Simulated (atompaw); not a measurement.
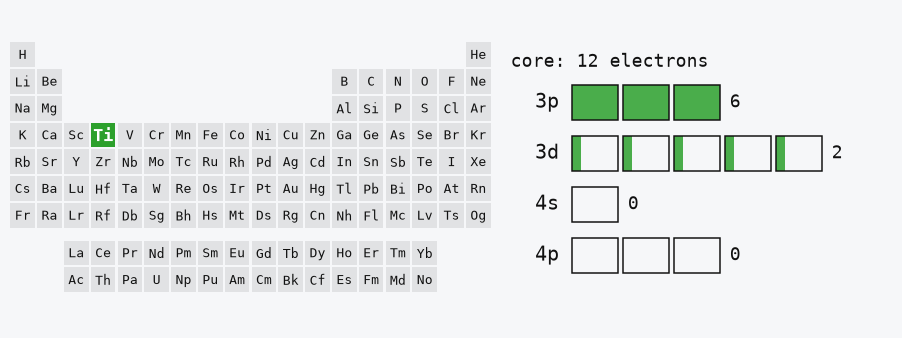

*Left, the place of titanium in the periodic table; right, the valence shells of the reference configuration: a box for each of the 2l + 1 orbitals, shaded by the share of the shell that is filled, with the electron count at the right.*

Ti: pseudopotential generation

Titanium (Ti, Z = 22), core [Ne] 3s2, reference valence 3p6 3d2 4s0 4p0 (an ion of charge +2), valence charge 10. Level asked for: PAW (atompaw) potential, LDA (PW92), scalar-relativistic, made with atompaw 4.2.0.5.

**Input**
```
Ti 22
LDA-PW scalarrelativistic loggrid 1500 logderivrange -6 5 276
4 4 3 0 0 0
4 0 0
4 1 0
3 2 2
0 0 0
c
c
c
v
c
v
v
v
2
2.90 2.35 2.65 2.65
y
0.9
n
n
y
2.55
n
custom polynom gramschmidtortho sinc
3 1 troulliermartins
2.90
2.90
1.30
1.90
2.05
2.90
```

The lines that ask for output files, and the closing END, are left off the end of the input.

Launched with:
```bash
atompaw < Ti.input > Ti.log
```

**Log**
```
 Completed calculations for Ti (AE)

 Exchange-correlation type: LDA, Perdew-Wang correlation

 Radial integration grid is logarithmic
 r0 =   3.7230371E-04 h =   8.1906817E-03   n =      1500 rmax =   8.0000000E+01

 Scalar relativistic calculation

 AEatom converged in  26 iterations
   nz     =  22.00
   delta  =       5.085430030838E-17

 All Electron Orbital energies:
  n  l      occupancy      energy
  1  0      2.0000000E+00 -3.5811232E+02
  2  0      2.0000000E+00 -4.0528677E+01
  3  0      2.0000000E+00 -5.7523380E+00
  4  0      0.0000000E+00 -1.2442746E+00
  2  1      6.0000000E+00 -3.3806248E+01
  3  1      6.0000000E+00 -4.0253593E+00
  4  1      0.0000000E+00 -9.0710257E-01
  3  2      2.0000000E+00 -1.4646278E+00

 Total energy
   Total                    :    -1701.88208779478782

 ---
 Completed calculations for Ti (SC)

 Exchange-correlation type: LDA, Perdew-Wang correlation

 Radial integration grid is logarithmic
 r0 =   3.7230371E-04 h =   8.1906817E-03   n =      1500 rmax =   8.0000000E+01

 Scalar relativistic calculation

 SCatom converged in   1 iterations
   nz     =  22.00
   delta  =       1.123444010608E-18

 Valence Electron Orbital energies:
  n  l      occupancy      energy
   4  0      0.0000000E+00 -1.2442746E+00
   3  1      6.0000000E+00 -4.0253593E+00
   4  1      0.0000000E+00 -9.0710257E-01
   3  2      2.0000000E+00 -1.4646278E+00

 Total energy
   Total                    :    -1701.88208779538377
   Valence                  :     -140.65837699710187

 PAW parameters:
       lmax =            2
         rc =    2.8999016355656422
        irc =         1095
   rc_shape =    2.3628785498500600
    rc_vloc =    2.6500200724104848
    rc_core =    2.6500200724104848
   Vloc: Norm-conserving Troullier-Martins with l= 3;e=   1.0000E+00
   Projector type: polynomial pseudization + Gram-Schmidt ortho.
   Sinc^2 compensation charge shape zeroed at   2.3629E+00

 Number of basis functions     6
 No.   n  nodes  l      Energy         Cp coeff         Occ
  1    4    3    0   -0.1244275E+01  0.1000000E+01  0.0000000E+00
  2  999    4    0    0.9000000E+00  0.4891515E-01  0.0000000E+00
  3    3    1    1   -0.4025359E+01  0.1000000E+01  0.6000000E+01
  4    4    2    1   -0.9071026E+00 -0.1328156E+01  0.0000000E+00
  5    3    0    2   -0.1464628E+01  0.1000000E+01  0.2000000E+01
  6  999    1    2    0.2550000E+01  0.1205693E+00  0.0000000E+00

 Eigenvalues of overlap operator (in the basis of projectors):
    1       -4.51077206E-03
    2        2.98343793E-02
    3        7.01734837E-01
    4        9.39755659E-01
    5        5.57655628E+01
    6        1.88619608E+03

The overlap operator has at least one negative eigenvalue!
It might be not positive definite...
Program is stopping.
This probably means that your projectors are too similar
or that your PAW basis is incomplete.
Advice: try to change your input parameters (f.i. : reference energies).
```

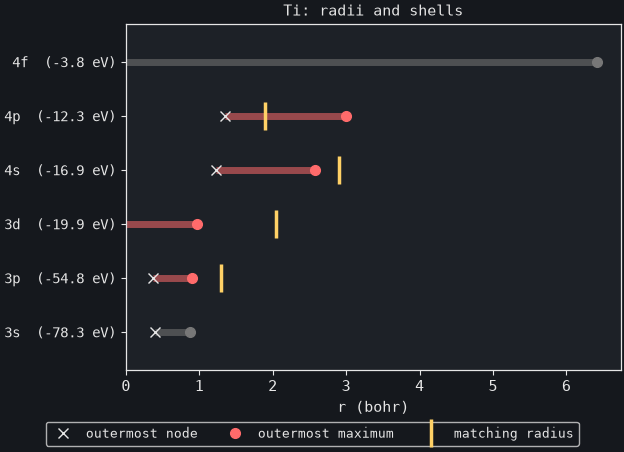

*Outer shells of the all-electron reference atom: each bar runs from the outermost node (or the nucleus) to the outermost maximum of u(r); the tick is the radius chosen for the pseudo-wave. Shells without a tick have no pseudo-wave of their own. Levels, nodes and maxima are from ld1.x, scalar-relativistic.*

- Radii against the shells: 3p: 1.30 bohr, outside the maximum; 3d: 2.05 bohr, outside the maximum; 4s: 2.90 bohr, outside the maximum; 4p: 1.90 bohr, between node and maximum.

**Outcome**

- outcome: ended with an error
- hardware: 1 CPU thread, shared host
- wall time: 1.8 s

**What went wrong**

The generator stopped with the message “atompaw: The overlap operator has at least one negative eigenvalue!”. In words: the overlap operator built from these waves and projectors is not positive definite.
